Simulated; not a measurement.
A series of calculations on C$_{2}$H$_{9}$BFNSi$_{2}$

**1. Relaxation**

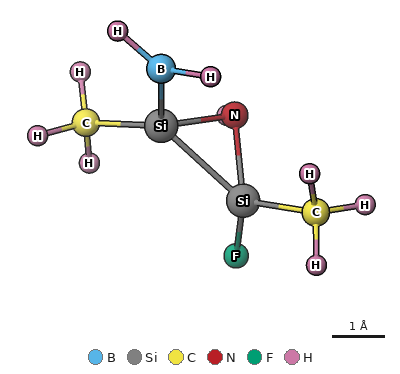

This is the input geometry for a relaxation of C$_{2}$H$_{9}$BFNSi$_{2}$. The picture is a ball-and-stick view, seen from a free direction.

The run was meant to prepare an end point of a later path (torsion) calculation, from a guessed geometry; whether the relaxed structure still is that end point isn't judged here.

Method: RKS PBE0-D4/6-31G*.

Input file:
```yaml
crystal:
  periodic: [false, false, false]
  atoms:
    - { symbol: B, position_ang: [0.2619, -2.307, 0.4413] }
    - { symbol: Si, position_ang: [0.6167, -0.5058, -0.276] }
    - { symbol: C, position_ang: [2.0695, -0.2597, -1.3993] }
    - { symbol: "N", position_ang: [-0.7729, 0.217, -1.0324] }
    - { symbol: Si, position_ang: [-0.5351, 1.2558, 0.3706] }
    - { symbol: C, position_ang: [-1.8999, 1.0822, 1.6465] }
    - { symbol: F, position_ang: [-0.0704, 2.8115, -0.1172] }
    - { symbol: H, position_ang: [0.8842, -3.18, 0.0756] }
    - { symbol: H, position_ang: [-0.6647, -2.3799, 1.2452] }
    - { symbol: H, position_ang: [3.0146, -0.6308, -0.8475] }
    - { symbol: H, position_ang: [1.9429, -0.8269, -2.3066] }
    - { symbol: H, position_ang: [2.2406, 0.8253, -1.5991] }
    - { symbol: H, position_ang: [-0.5817, 0.7623, -1.8881] }
    - { symbol: H, position_ang: [-1.6696, 1.6538, 2.5781] }
    - { symbol: H, position_ang: [-2.0141, -0.0218, 1.9108] }
    - { symbol: H, position_ang: [-2.8449, 1.4813, 1.2424] }
basis:
  gaussian: { orbitals: "6-31G*" }
hamiltonian:
  xc: pbe0
  dispersion: d4
relax:
  f_tol: 0.015
  max_steps: 40
```

Command:
```bash
dft run input.yaml --threads 2 --pin off --max-ram 3072MiB --backend cpu --events-out ev --progress --plain --runs-dir out
```

**Where does the relaxation end?**

The atom that moves furthest after the best rigid fit is H8 (1.00 Å). By element the largest moves are H 1.00 Å, F 0.50 Å, Si 0.28 Å, N 0.18 Å, C 0.18 Å, B 0.07 Å. Near-neighbour distances that change, for instance: Si5–F7 1.695 → 1.621 Å, Si2–Si5 2.202 → 2.270 Å, B1–H8 1.133 → 1.200 Å, C3–H10 1.156 → 1.096 Å. Bond angles that change, for instance: Si5–N4–H13 108.9° → 142.2°, Si2–N4–H13 115.6° → 136.5°, C6–Si5–F7 118.7° → 106.1°. The energy falls by 1.086 eV in 14 accepted moves (15 points after the start). Largest force component: 2.2 eV/Å at the start, 0.014 eV/Å at the end. The line search rejected the trial step at point 11 of the run, counted from 0.

Final geometry:

```xyz
16

B     0.2810   -2.2496    0.3978
Si    0.6136   -0.5594   -0.5512
C     2.2235   -0.2772   -1.4843
N    -0.7891    0.3833   -1.1076
Si   -0.5427    1.1490    0.3952
C    -1.9048    1.1462    1.6684
F     0.0273    2.6653    0.3502
H     1.1697   -2.8208    0.9680
H    -0.8397   -2.6377    0.5790
H     3.0706   -0.6252   -0.8826
H     2.2355   -0.8316   -2.4297
H     2.3660    0.7844   -1.7068
H    -1.3741    0.4107   -1.9311
H    -1.5305    1.4618    2.6475
H    -2.3265    0.1406    1.7584
H    -2.7029    1.8377    1.3731
```

The end point in the same view:

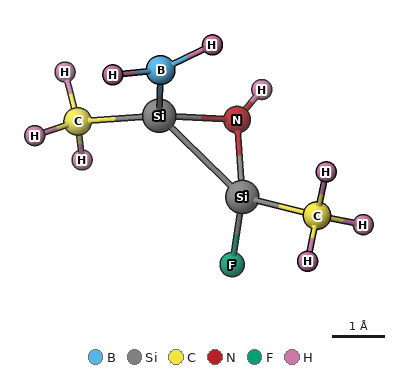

**2. Relaxation**

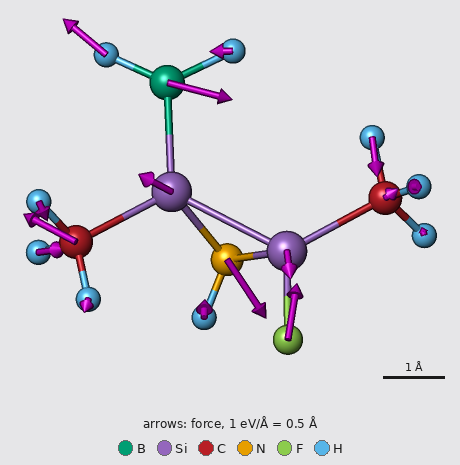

Starting geometry of C2H9BFNSi2 with the computed forces as purple arrows. The picture is a ball-and-stick view, seen at a tilt.

The run was meant to prepare an end point of a later path (torsion) calculation, from a guessed geometry; whether the relaxed structure still is that end point isn't judged here.

These are results of RKS PBE0-D4/6-31G* in the program, not measurements.

Input
```yaml
crystal:
  periodic: [false, false, false]
  atoms:
    - { symbol: B, position_ang: [0.2619, -2.307, 0.4413] }
    - { symbol: Si, position_ang: [0.6167, -0.5058, -0.276] }
    - { symbol: C, position_ang: [2.0695, -0.2597, -1.3993] }
    - { symbol: "N", position_ang: [-0.7729, 0.217, -1.0324] }
    - { symbol: Si, position_ang: [-0.5351, 1.2558, 0.3706] }
    - { symbol: C, position_ang: [-1.8999, 1.0822, 1.6465] }
    - { symbol: F, position_ang: [-0.0704, 2.8115, -0.1172] }
    - { symbol: H, position_ang: [0.8842, -3.18, 0.0756] }
    - { symbol: H, position_ang: [-0.6647, -2.3799, 1.2452] }
    - { symbol: H, position_ang: [1.88573, -0.87389, -2.36076] }
    - { symbol: H, position_ang: [2.17222, 0.78127, -1.65768] }
    - { symbol: H, position_ang: [3.00039, -0.67679, -0.94553] }
    - { symbol: H, position_ang: [-0.5817, 0.7623, -1.8881] }
    - { symbol: H, position_ang: [-1.6696, 1.6538, 2.5781] }
    - { symbol: H, position_ang: [-2.0141, -0.0218, 1.9108] }
    - { symbol: H, position_ang: [-2.8449, 1.4813, 1.2424] }
basis:
  gaussian: { orbitals: "6-31G*" }
hamiltonian:
  xc: pbe0
  dispersion: d4
relax:
  f_tol: 0.015
  max_steps: 40
output:
  orbitals: {}
```

Command:
```bash
dft run input.yaml --threads 2 --pin off --max-ram 3072MiB --backend cpu --events-out ev --progress --plain --runs-dir out
```

What follows when this structure is relaxed?

It isn't relaxed: the largest force vector, on N4, is 2.42 eV/Å. The final displacements have little in common with the starting forces (cosine between the two patterns 0.15). After 14 accepted moves (16 points after the start) the energy has fallen by 103.7 kJ/mol. Largest force component: 2 eV/Å at the start, 0.0093 eV/Å at the end. The line search rejected the trial steps at points 7, 15 of the run, counted from 0. The atom that moves furthest after the best rigid fit is H8 (0.99 Å). By element the largest moves are H 0.99 Å, F 0.48 Å, Si 0.30 Å, C 0.18 Å, N 0.18 Å, B 0.07 Å. Some distances before and after: Si5–F7 1.695 → 1.620 Å, Si2–Si5 2.202 → 2.270 Å, B1–H8 1.133 → 1.200 Å, C3–H10 1.156 → 1.096 Å. Bond angles that change, for instance: Si5–N4–H13 108.9° → 142.1°, Si2–N4–H13 115.6° → 136.6°, C6–Si5–F7 118.7° → 106.1°.

**3. Path**

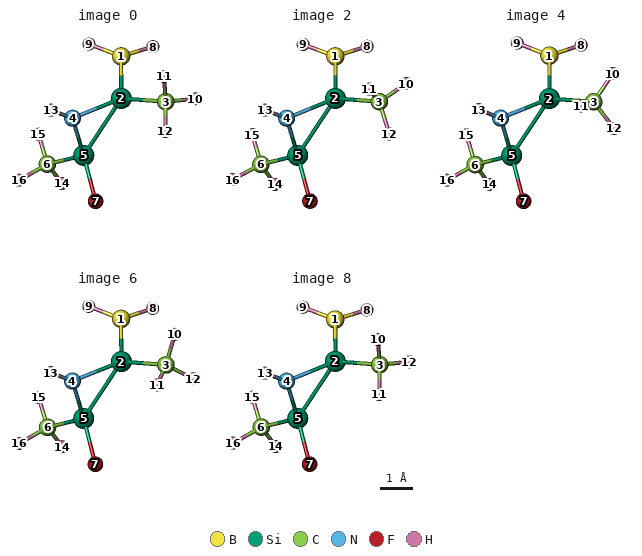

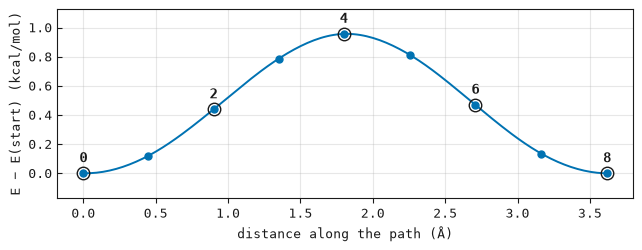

NEB run on C$_{2}$H$_{9}$BFNSi$_{2}$. Images are numbered from 0 (start) to 8 (end). The picture is a ball-and-stick view, seen from a free direction.

These are results of an electronic-structure code, RKS PBE0-D4/6-31G*, not measurements. Run with 7 movable images; climbing image; force threshold 0.05 eV/Å; iteration limit 31; starting path through a guess of the saddle point.

Question: Describe the mechanism and the energy profile.

Answer: The barrier is about 0.96 kcal/mol in both directions, with image 4 at the top; the ends have the same energy. The motion is a rotation about the Si2–C3 bond by about 120°. No bond forms or breaks between the ends. The band converged in 14 iterations, with a climbing image at the top. At the top, the vibrational analysis gives one imaginary mode (129i cm⁻¹), as a transition state must have.

Cost: 9.6 min on 2 threads of Arm Neoverse V1, with other jobs on the host, peak memory 0.43 GiB.
